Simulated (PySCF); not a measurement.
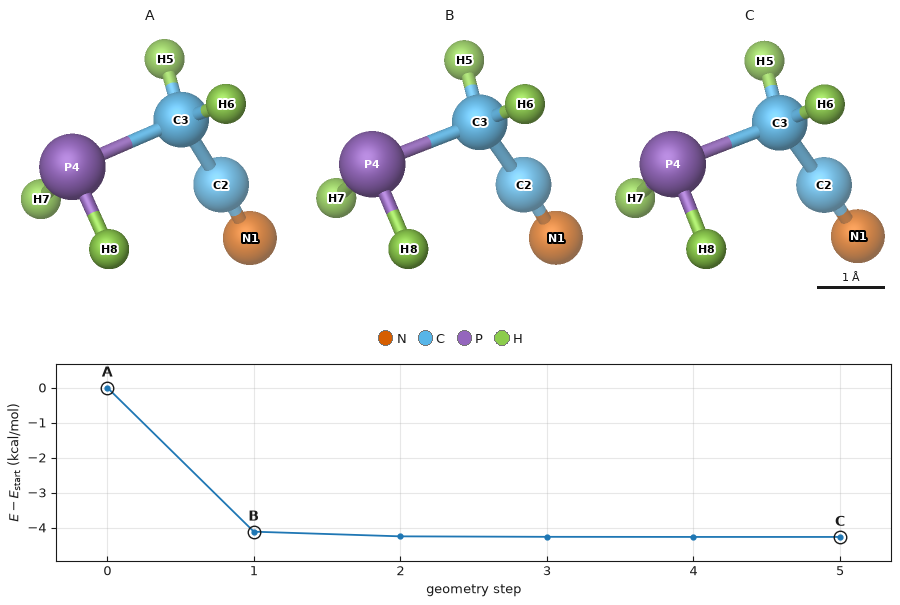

Frames of a relaxation of C₂H₄NP, marked on the history of the run. A ball-and-stick model, seen at a tilt.

The start comes from GFN2-xTB. Its atoms were then displaced at random by about 0.01 Å.

These are results of PBE0-D3(BJ)/def2-SVP geometry optimisation, gas phase (PySCF), not measurements. 

### Describe the path.

After 5 geometry steps the energy has fallen by 4.27 kcal/mol. The largest move after the best rigid fit is that of N1, 0.15 Å. By element the largest moves are N 0.15 Å, H 0.09 Å, C 0.05 Å, P 0.04 Å. Among the contacts that change: C3–P4 1.933 → 1.881 Å, N1–C2 1.120 → 1.158 Å, P4–H7 1.390 → 1.427 Å, C2–C3 1.428 → 1.449 Å. Bond angles that change, for instance: C2–C3–P4 109.8° → 115.3°, H5–C3–H6 109.8° → 106.6°, C3–P4–H7 94.1° → 96.3°. Cost: 17 s on 1 thread of Arm Neoverse N1, on a shared host. From step 0 to 1: N1 moves most (0.11 Å), energy −4.12 kcal/mol. From step 1 to 5: N1 moves most (0.04 Å), energy −0.15 kcal/mol.
